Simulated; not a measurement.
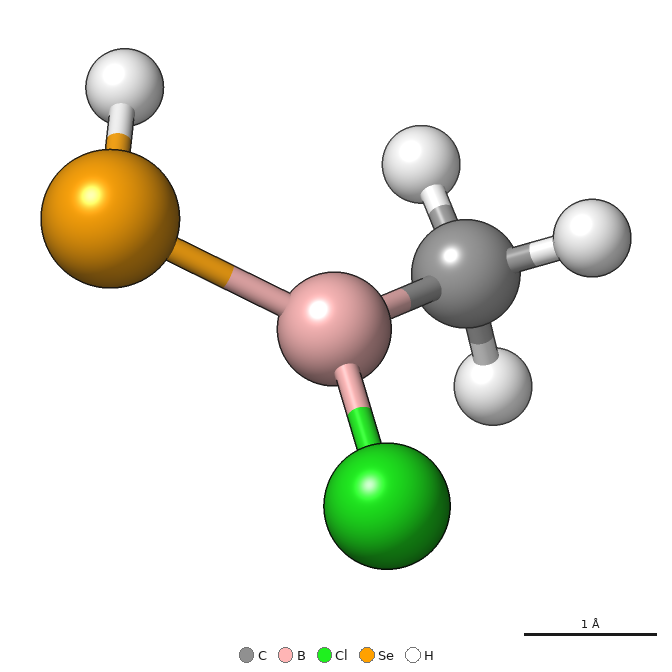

Starting geometry of the run.

The calculation was set up as follows.

```yaml
crystal:
  periodic: [false, false, false]
  atoms:
    - {symbol: C, position_ang: [0.022332, 0.925975, -0.012075]}
    - {symbol: B, position_ang: [0.513142, -0.548461, -0.086759]}
    - {symbol: Cl, position_ang: [2.222346, -0.882340, -0.357526]}
    - {symbol: Se, position_ang: [-0.602793, -2.112982, 0.097063]}
    - {symbol: H, position_ang: [0.545486, 1.444430, 0.798656]}
    - {symbol: H, position_ang: [0.297263, 1.452629, -0.932016]}
    - {symbol: H, position_ang: [-1.051131, 1.033565, 0.143412]}
    - {symbol: H, position_ang: [-1.854546, -1.369815, 0.293345]}
basis:
  gaussian: {orbitals: def2-SVP}
hamiltonian: {xc: {name: BLYP}, dispersion: d3bjatm}
md: {timestep: 2 fs, n_steps: 30, ensemble: nvt_langevin, temperature: 700, initial_velocities: maxwell_boltzmann, friction: 0.01, seed: 907}
```

Command:

```sh
dft run in.yaml --threads 4 --pin off --events-out ev --progress --plain --max-ram 10444MiB
```

Result (its end):

```
mean field -79639.01126123 eV, -2926.6796825894 hartree, gradient 1.6e-5 eV, S^2 0.000000; 1 other end points of the search recorded, 0 dependent functions left out
the calculation of the forces begins
reference -79639.01155448 eV, -2926.6796933663 hartree; 33, 33 occupied and 65, 65 virtual orbitals, 1085 factors
md step    30: t =    60.00 fs  T =   457.2 K  F+E_penalty+E_count = -79639.43819265 eV  E_kin = 0.472775 eV  (29 SCF iters, 5 dispersion substeps)
Total energy: -79639.43848591 eV, -2926.6953828070 hartree
Atom 0 at    -0.110843     1.001533     0.102668 Å, force    -2.578579     0.015092    -0.106423 eV/Å
Atom 1 at     0.361050    -0.515364    -0.016033 Å, force     0.803756     1.081149    -0.348983 eV/Å
Atom 2 at     2.080331    -0.773183    -0.346095 Å, force     0.772905    -0.063120    -0.078940 eV/Å
Atom 3 at    -0.646467    -2.133572     0.080071 Å, force    -0.844296     0.033738     0.155229 eV/Å
Atom 4 at     0.356032     1.512871     0.971012 Å, force     0.391620     0.106533    -0.331812 eV/Å
Atom 5 at    -0.034649     1.614475    -0.871909 Å, force     0.315678    -0.677937     1.131410 eV/Å
Atom 6 at    -1.252036     1.042419     0.379860 Å, force     1.436279    -0.049246    -0.474293 eV/Å
Atom 7 at    -1.843012    -1.259949     0.266815 Å, force    -0.297363    -0.446209     0.053811 eV/Å
Dipole moment:    -0.271154     0.138884     0.053691 e Å
```

The run converged.

Run time: the run behind this (8 atoms in its input) took 29 s of wall time on 4 threads of Arm Neoverse V1. The host was shared, so the time is rough. The program was a development build.
